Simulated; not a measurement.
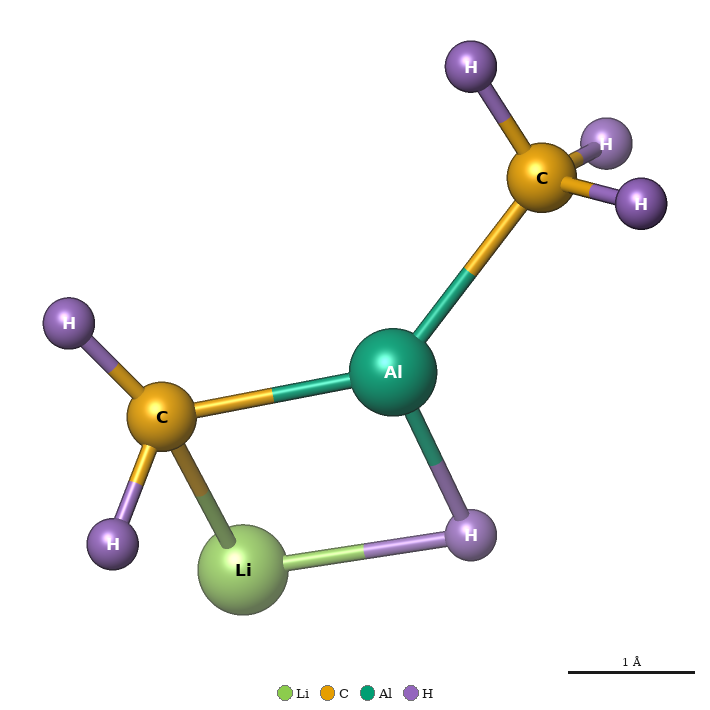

Atoms fade into the background with distance from the viewer. The computed structure is the end point of a PBE-D4/def2-SVP optimisation. No frequency run is at hand to confirm it as a minimum. Masses are those of the most abundant isotopes; constants are for the rigid equilibrium geometry.

Question: What kind of rotor is it, and what are its rotational constants in MHz?

Answer: An asymmetric top (C1): A = 16678, B = 3666, C = 3194 MHz. Ray's parameter κ is −0.93, close to the prolate limit.

Time and hardware: the run behind this (10 atoms in its input) took 21 s on 2 threads of Arm Neoverse V2. The host was shared with other jobs. The program was a development build.
